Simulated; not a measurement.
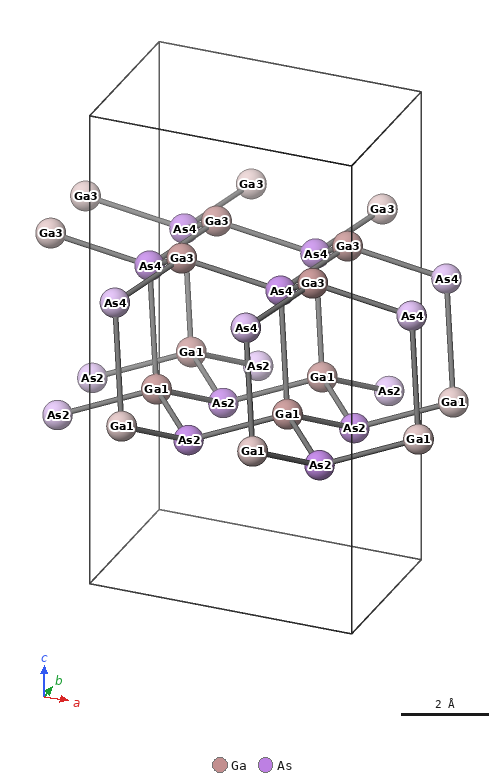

Fig. 1: The structure as given in the input (ball-and-stick view of the 2 × 2 repeat of the cell, with the vacuum cut short, seen slightly off an axis; neighbours outside the cell are drawn fainter; atoms are numbered from 1 in the order of the input). An atom can appear more than once, as a periodic image. Near neighbours in the periodic cell (some may lie outside the picture): Ga has 4 As at 2.43 to 2.90 Å; As has 3 Ga at 2.43 Å; Ga has 3 As at 2.42 Å; As has 4 Ga at 2.42 to 2.90 Å.

## Geometry relaxation of GaAs (part 1 of 2)

- system: GaAs (slab, 4 atoms in the cell)
- method: DFT PBE+D3(BJ), scalar-relativistic, plane waves, PAW, PAW set soft_1, no spin polarisation

The input holds or restrains some coordinates. Forces given for the steps count only the free coordinates. Figures and captions count atoms from 1; the log counts them from 0 in places.

Input file:
```yaml
crystal:
  lattice:
    - [4.0241507803, 0.0, 0.0]
    - [-2.0120753902, 3.4850168044, 0.0]
    - [0.0, 0.0, 18.6752061101]
  atoms:
    - { symbol: Ga, position: [0.3333333333, 0.6666666667, 0.2791741124] }
    - { symbol: As, position: [0.6666666667, 0.3333333333, 0.240961196] }
    - { symbol: Ga, position: [1.5555555556, 0.5555555556, 0.4566787518] }
    - { symbol: As, position: [1.2222222222, 0.8888888889, 0.4210819218] }
basis:
  ecutwfc: 420
kpoints:
  mp_grid: { grid: [9, 9, 1] }
hamiltonian:
  xc: pbe
  pseudopotentials: { kind: paw, paw: { folder: soft_1 } }
  dispersion: d3bj
scf:
  occupations: { method: gaussian, width: 0.05 }
output:
  forces: true
  eigenvalues: true
  write_density: true
  write_potential: true
  elf: true
  volumetric_format: npy
relax:
  adjacent_minimum: "off"
  f_tol: 0.003
  max_steps: 20
  constraints: [{ site: 1 }, { sites: [0, 2, 3], fix: xy }]
efield:
  axis: 3
  dipole_correction: true
  ramp_width: 0.04
```

Launched with:
```bash
dft run input.yaml --threads 1 --pin off --max-ram 3072MiB --backend cpu --events-out ev --progress --plain --runs-dir out
```

Log:
```
Engine: dft, x86_64-unknown-linux-gnu
Pseudopotentials: kind: paw
Pseudopotential: Ga, paw, valence charge 13, recommended cutoff 420 eV (normal), [file]
Pseudopotential: As, paw, valence charge 15, recommended cutoff 420 eV (normal), [file]
Functional definition: PBE
  parameter kappa = 0.804
  parameter beta = 0.06672455060314922
  exchange = pbe_x(kappa = kappa, mu = beta*pi^2/3)
  correlation = pbe_c(beta = beta)
Crystal: 4 atoms, lattice volume = 261.905 Å³
Basis set: ecut = 420 eV, 5151 PW (Γ), exchange–correlation on 54×54×250 points (8 copies of the dense FFT grid, shifted against one another)
Bands: 34, of which v1, the nominal top of the filled ones, is band 28 counted from 1 (27 counted from 0)
Symmetry: 1 space group operations
Space group: P1 (ITA 1), of the structure as read, at distance tolerance 6.4e-5 Å
k-points: 41 of 81 (time reversal used)
Non-local potential: Ga, projectors of the file, l = 0: 2, l = 1: 2, l = 2: 3, l = 3: 1
Non-local potential: As, projectors of the file, l = 0: 2, l = 1: 2, l = 2: 3, l = 3: 1
PAW form: soft (Blöchl's): semilocal exchange-correlation on the pseudo side does not see the compensation charge
PAW one-centre angular grid: Ga, 590 points (default); XC on 64 Gauss nodes
PAW one-centre angular grid: As, 590 points (default); XC on 64 Gauss nodes
Initial density: superposition of atomic densities (neutral atoms: chi_scale 0, normalization atom)
Initial wavefunctions: pseudopotential atomic-orbital guess
Functional: x = pbe(κ = 0.804, μ = 0.2195149727645171), c = pbe(β = 0.06672455060314922)
SCF iter   1: F=—  HF=-17279.571096 eV  |F-HF|=—  |Δ(HF+E_count)|=         —  Δρ=2.28e-2  dr2=3.11e0  ethr=3.10e-3  p=0.000 e·Å  D=3.04e-7 V/Å  ΔV_dip=-0.00 eV  dr2_dipole=7.12e-1  V_vac-E_F(+/−)=5.87/5.87 eV  ⟨swp⟩=7.0  Hψ=6333  notcnv=0  defer=3
efield: sawtooth ramp at fractional position 0.8288 (placed from the atoms, in the widest stretch of the axis that holds none; the zero of the levels goes with the place), width 0.0400; the density the first Hamiltonian is built on has a dipole p = 0.000 e·Å; the dipole correction subtracts the counter field D = 3.04e-7 V/Å, which shifts the + side's vacuum level by -0.00 eV against the − side's; the planar-averaged density in the ramp window peaks in size at 8.6e-7 e/Å³
preconditioner: auto → Resta (q_TF=auto, 2.110 Å⁻¹)  ε∞=2.0  [insulator: Δε(μ)=0.686 eV  Ē_g=13.694 eV  σ=0.050 eV  W_gap=1.00  n_scr=54 (ndim 8)  ℏωp=13.8 eV  f_vac=0.591  D(μ)=0.00/eV (n_scr^D=0)  ε∞_Penn≈2.0  vacuum switching on, ρ_ref=1.4e-2 e/Å³]
SCF iter   2: F=—  HF=-17280.386440 eV  |F-HF|=—  |Δ(HF+E_count)|=   8.15e-1  Δρ=2.39e-2  dr2=2.30e1  ethr=3.10e-3  p=0.383 e·Å  D=2.65e-1 V/Å  ΔV_dip=-4.94 eV  dr2_dipole=1.06e1  V_vac-E_F(+/−)=2.25/7.20 eV  ⟨swp⟩=5.1  Hψ=2910  notcnv=0  defer=60  recentre
preconditioner: auto → LDOS  [insulator: Δε(μ)=0.104 eV  Ē_g=13.754 eV  σ=0.050 eV  W_gap=0.53  n_scr=54 (ndim 8)  ℏωp=13.8 eV  f_vac=0.596  D(μ)=2.23/eV (n_scr^D=6)  ε∞_Penn≈2.0  β→1.0]
SCF iter   3: F=—  HF=-17279.287021 eV  |F-HF|=—  |Δ(HF+E_count)|=    1.10e0  Δρ=1.70e-2  dr2=1.71e0  ethr=3.10e-3  p=0.034 e·Å  D=2.32e-2 V/Å  ΔV_dip=-0.43 eV  dr2_dipole=4.06e-1  V_vac-E_F(+/−)=5.42/5.86 eV  ⟨swp⟩=3.1  Hψ=2306  notcnv=0  defer=57
SCF iter   4: F=—  HF=-17279.036737 eV  |F-HF|=—  |Δ(HF+E_count)|=   2.50e-1  Δρ=5.36e-3  dr2=1.28e-1  ethr=3.05e-3  p=0.123 e·Å  D=8.53e-2 V/Å  ΔV_dip=-1.59 eV  dr2_dipole=6.97e-3  V_vac-E_F(+/−)=4.12/5.71 eV  ⟨swp⟩=2.5  Hψ=1926  notcnv=0  defer=68
SCF iter   5: F=—  HF=-17279.004776 eV  |F-HF|=—  |Δ(HF+E_count)|=   3.20e-2  Δρ=1.63e-3  dr2=6.64e-2  ethr=2.29e-4  p=0.144 e·Å  D=9.94e-2 V/Å  ΔV_dip=-1.86 eV  dr2_dipole=3.02e-2  V_vac-E_F(+/−)=3.67/5.53 eV  ⟨swp⟩=3.5  Hψ=2439  notcnv=0  defer=68
SCF iter   6: F=—  HF=-17278.999644 eV  |F-HF|=—  |Δ(HF+E_count)|=   5.13e-3  Δρ=5.27e-4  dr2=8.90e-3  ethr=1.18e-4  p=0.130 e·Å  D=8.96e-2 V/Å  ΔV_dip=-1.67 eV  dr2_dipole=3.91e-3  V_vac-E_F(+/−)=3.76/5.43 eV  ⟨swp⟩=2.0  Hψ=1424  notcnv=0  defer=68
SCF iter   7: F=—  HF=-17278.998867 eV  |F-HF|=—  |Δ(HF+E_count)|=   7.76e-4  Δρ=1.87e-4  dr2=6.29e-4  ethr=1.59e-5  p=0.124 e·Å  D=8.55e-2 V/Å  ΔV_dip=-1.60 eV  dr2_dipole=2.24e-4  V_vac-E_F(+/−)=3.81/5.41 eV  ⟨swp⟩=1.3  Hψ=1651  notcnv=0  defer=66
SCF iter   8: F=—  HF=-17278.998818 eV  |F-HF|=—  |Δ(HF+E_count)|=   4.93e-5  Δρ=7.53e-5  dr2=8.92e-5  ethr=1.12e-6  p=0.123 e·Å  D=8.48e-2 V/Å  ΔV_dip=-1.58 eV  dr2_dipole=2.54e-5  V_vac-E_F(+/−)=3.82/5.40 eV  ⟨swp⟩=2.0  Hψ=1551  notcnv=0  defer=66
SCF iter   9: F=—  HF=-17278.998769 eV  |F-HF|=—  |Δ(HF+E_count)|=   4.87e-5  Δρ=1.71e-5  dr2=7.54e-7  ethr=1.59e-7  p=0.122 e·Å  D=8.43e-2 V/Å  ΔV_dip=-1.57 eV  dr2_dipole=1.86e-10  V_vac-E_F(+/−)=3.83/5.40 eV  ⟨swp⟩=2.0  Hψ=1598  notcnv=0  defer=66
SCF iter  10: F=-17278.998770 eV  HF=-17278.998770 eV  |F-HF|=1.11e-7  |Δ(HF+E_count)|=   3.99e-7  Δρ=6.74e-6  dr2=1.87e-7  ethr=4.02e-10  p=0.122 e·Å  D=8.43e-2 V/Å  ΔV_dip=-1.57 eV  dr2_dipole=3.53e-8  V_vac-E_F(+/−)=3.83/5.40 eV  ⟨swp⟩=19.2  Hψ=13518  notcnv=0
SCF 1 converged in 10 iterations: F = -17278.998770 eV  dr2 = 1.87e-7
  Residual-converged pass: ⟨swp⟩=1.1  Hψ=1561  notcnv=0  max |occ|·‖R‖ = 7.1e-9 eV (tolerance 1.0e-8 eV)  dr2=1.87e-7  dr2_onsite=7.01e-8  max |Δocc| = 1.4e-14
  greatest PAW one-centre occupation: 0.999 electrons in one spin orbital (limit 2), on the As atom at site 3 (counted from 0), in its partial waves of l = 2
relax step   1: F+E_penalty+E_count = -17278.99876969 eV  Δ(F+E_penalty+E_count) = +0.000e0 eV  max|allowed force component| = 3.232e-2 eV/Å  Δτ_max = 0.0000 Å  (10 SCF iters, dr2 threshold 2.25e-7 eV, accepted)
Initial density: handed on by an earlier stage of this run
Initial wavefunctions: those handed on with the density
iter 1 solved again at ethr=4.12e-7 eV; its pass at ethr=3.10e-3 eV (dr2=2.31e-4 eV) is discarded
SCF iter   1: F=—  HF=-17278.999106 eV  |F-HF|=—  |Δ(HF+E_count)|=         —  Δρ=3.12e-4  dr2=2.35e-4  ethr=4.12e-7  p=0.122 e·Å  D=8.43e-2 V/Å  ΔV_dip=-1.57 eV  dr2_dipole=3.98e-5  V_vac-E_F(+/−)=3.82/5.40 eV  ⟨swp⟩=2.0  Hψ=4202  notcnv=0  defer=67
efield: sawtooth ramp at fractional position 0.8288 (handed on by an earlier solve), width 0.0400; the density the first Hamiltonian is built on has a dipole p = 0.122 e·Å; the dipole correction subtracts the counter field D = 8.43e-2 V/Å, which shifts the + side's vacuum level by -1.57 eV against the − side's; the planar-averaged density in the ramp window peaks in size at 1.6e-6 e/Å³
preconditioner: auto → Resta (q_TF=auto, 2.110 Å⁻¹)  ε∞=2.0  [insulator: Δε(μ)=0.179 eV  Ē_g=13.886 eV  σ=0.050 eV  W_gap=0.99  n_scr=54 (ndim 8)  ℏωp=13.8 eV  f_vac=0.604  D(μ)=0.05/eV (n_scr^D=0)  ε∞_Penn≈2.0  vacuum switching on, ρ_ref=1.4e-2 e/Å³]
SCF iter   2: F=—  HF=-17278.999131 eV  |F-HF|=—  |Δ(HF+E_count)|=   2.55e-5  Δρ=2.08e-4  dr2=6.30e-4  ethr=4.12e-7  p=0.119 e·Å  D=8.23e-2 V/Å  ΔV_dip=-1.54 eV  dr2_dipole=2.83e-4  V_vac-E_F(+/−)=3.85/5.38 eV  ⟨swp⟩=2.0  Hψ=1475  notcnv=0  defer=67  recentre
SCF iter   3: F=—  HF=-17278.999084 eV  |F-HF|=—  |Δ(HF+E_count)|=   4.70e-5  Δρ=2.02e-4  dr2=1.59e-4  ethr=4.12e-7  p=0.122 e·Å  D=8.44e-2 V/Å  ΔV_dip=-1.58 eV  dr2_dipole=4.86e-5  V_vac-E_F(+/−)=3.82/5.40 eV  ⟨swp⟩=2.0  Hψ=1472  notcnv=0  defer=67
SCF iter   4: F=—  HF=-17278.999066 eV  |F-HF|=—  |Δ(HF+E_count)|=   1.77e-5  Δρ=1.13e-4  dr2=1.55e-5  ethr=2.85e-7  p=0.121 e·Å  D=8.38e-2 V/Å  ΔV_dip=-1.56 eV  dr2_dipole=1.81e-10  V_vac-E_F(+/−)=3.83/5.39 eV  ⟨swp⟩=1.6  Hψ=1350  notcnv=0  defer=67
SCF iter   5: F=—  HF=-17278.999031 eV  |F-HF|=—  |Δ(HF+E_count)|=   3.48e-5  Δρ=9.90e-6  dr2=2.41e-7  ethr=2.77e-8  p=0.121 e·Å  D=8.37e-2 V/Å  ΔV_dip=-1.56 eV  dr2_dipole=1.63e-8  V_vac-E_F(+/−)=3.83/5.39 eV  ⟨swp⟩=2.0  Hψ=1866  notcnv=0  defer=67
SCF iter   6: F=-17278.999032 eV  HF=-17278.999032 eV  |F-HF|=6.49e-9  |Δ(HF+E_count)|=   8.58e-8  Δρ=3.64e-6  dr2=2.28e-8  ethr=1.17e-10  p=0.121 e·Å  D=8.37e-2 V/Å  ΔV_dip=-1.56 eV  dr2_dipole=1.59e-9  V_vac-E_F(+/−)=3.83/5.39 eV  ⟨swp⟩=15.6  Hψ=10977  notcnv=0
SCF 2 converged in 6 iterations: F = -17278.999032 eV  dr2 = 2.28e-8
relax step   2: F+E_penalty+E_count = -17278.99903156 eV  Δ(F+E_penalty+E_count) = -2.619e-4 eV  max|allowed force component| = 1.181e-2 eV/Å  Δτ_max = 0.0093 Å  (6 SCF iters, dr2 threshold 6.53e-8 eV, accepted)
SCF iter   1: F=—  HF=-17278.999097 eV  |F-HF|=—  |Δ(HF+E_count)|=         —  Δρ=1.59e-4  dr2=5.72e-5  ethr=6.44e-7  p=0.121 e·Å  D=8.37e-2 V/Å  ΔV_dip=-1.56 eV  dr2_dipole=1.29e-5  V_vac-E_F(+/−)=3.83/5.39 eV  ⟨swp⟩=2.0  Hψ=2637  notcnv=0  defer=67
efield: sawtooth ramp at fractional position 0.8288 (handed on by an earlier solve), width 0.0400; the density the first Hamiltonian is built on has a dipole p = 0.121 e·Å; the dipole correction subtracts the counter field D = 8.37e-2 V/Å, which shifts the + side's vacuum level by -1.56 eV against the − side's; the planar-averaged density in the ramp window peaks in size at 1.3e-6 e/Å³
preconditioner: auto → Resta (q_TF=auto, 2.110 Å⁻¹)  ε∞=2.0  [insulator: Δε(μ)=0.179 eV  Ē_g=13.884 eV  σ=0.050 eV  W_gap=0.99  n_scr=54 (ndim 8)  ℏωp=13.8 eV  f_vac=0.604  D(μ)=0.05/eV (n_scr^D=0)  ε∞_Penn≈2.0  vacuum switching on, ρ_ref=1.4e-2 e/Å³]
SCF iter   2: F=—  HF=-17278.999088 eV  |F-HF|=—  |Δ(HF+E_count)|=   9.03e-6  Δρ=1.11e-4  dr2=2.25e-4  ethr=1.02e-7  p=0.120 e·Å  D=8.27e-2 V/Å  ΔV_dip=-1.54 eV  dr2_dipole=1.09e-4  V_vac-E_F(+/−)=3.84/5.39 eV  ⟨swp⟩=2.0  Hψ=2276  notcnv=0  defer=67
SCF iter   3: F=—  HF=-17278.999066 eV  |F-HF|=—  |Δ(HF+E_count)|=   2.19e-5  Δρ=6.31e-5  dr2=2.48e-5  ethr=1.02e-7  p=0.121 e·Å  D=8.38e-2 V/Å  ΔV_dip=-1.57 eV  dr2_dipole=8.71e-6  V_vac-E_F(+/−)=3.83/5.39 eV  ⟨swp⟩=2.0  Hψ=1490  notcnv=0  defer=67
SCF iter   4: F=—  HF=-17278.999064 eV  |F-HF|=—  |Δ(HF+E_count)|=   1.57e-6  Δρ=1.94e-5  dr2=1.10e-6  ethr=4.43e-8  p=0.121 e·Å  D=8.37e-2 V/Å  ΔV_dip=-1.56 eV  dr2_dipole=6.99e-8  V_vac-E_F(+/−)=3.83/5.39 eV  ⟨swp⟩=2.0  Hψ=1417  notcnv=0  defer=67
SCF iter   5: F=—  HF=-17278.999054 eV  |F-HF|=—  |Δ(HF+E_count)|=   1.05e-5  Δρ=4.13e-6  dr2=4.86e-8  ethr=1.96e-9  p=0.121 e·Å  D=8.37e-2 V/Å  ΔV_dip=-1.56 eV  dr2_dipole=5.88e-10  V_vac-E_F(+/−)=3.83/5.39 eV  ⟨swp⟩=2.0  Hψ=2064  notcnv=0  defer=67
iter 6 did not close the SCF: its close was put off until two iterations running show no level that it waits for move by more than its bar (scf_convergence_deferred on its scf_iter line)
SCF iter   6: F=-17278.999054 eV  HF=-17278.999054 eV  |F-HF|=7.51e-9  |Δ(HF+E_count)|=   3.98e-8  Δρ=1.40e-6  dr2=3.76e-9  ethr=1.61e-11  p=0.121 e·Å  D=8.37e-2 V/Å  ΔV_dip=-1.56 eV  dr2_dipole=1.44e-12  V_vac-E_F(+/−)=3.83/5.39 eV  ⟨swp⟩=13.5  Hψ=9658  notcnv=0
iter 7 did not close the SCF: its close was put off until two iterations running show no level that it waits for move by more than its bar (scf_convergence_deferred on its scf_iter line)
SCF iter   7: F=-17278.999054 eV  HF=-17278.999054 eV  |F-HF|=1.71e-10  |Δ(HF+E_count)|=   2.30e-9  Δρ=3.49e-7  dr2=3.71e-10  ethr=6.72e-12  p=0.121 e·Å  D=8.37e-2 V/Å  ΔV_dip=-1.56 eV  dr2_dipole=2.19e-13  V_vac-E_F(+/−)=3.83/5.39 eV  ⟨swp⟩=6.0  Hψ=8610  notcnv=0
SCF iter   8: F=-17278.999054 eV  HF=-17278.999054 eV  |F-HF|=3.64e-12  |Δ(HF+E_count)|=  2.07e-10  Δρ=1.24e-7  dr2=3.62e-11  ethr=1.00e-12  p=0.121 e·Å  D=8.37e-2 V/Å  ΔV_dip=-1.56 eV  dr2_dipole=5.58e-14  V_vac-E_F(+/−)=3.83/5.39 eV  ⟨swp⟩=5.0  Hψ=8283  notcnv=0
SCF 3 converged in 8 iterations: F = -17278.999054 eV  dr2 = 3.62e-11
relax step   3: F+E_penalty+E_count = -17278.99905384 eV  Δ(F+E_penalty+E_count) = -2.229e-5 eV  max|allowed force component| = 1.858e-3 eV/Å  Δτ_max = 0.0045 Å  (8 SCF iters, accepted)
```

The PBE+D3(BJ) relaxation behind this (4 atoms in its input) took 73 s of wall time on one thread of Intel Xeon Platinum 8488C (Sapphire Rapids), with a peak memory of 0.66 GiB. The host was shared, and the program was a development build.
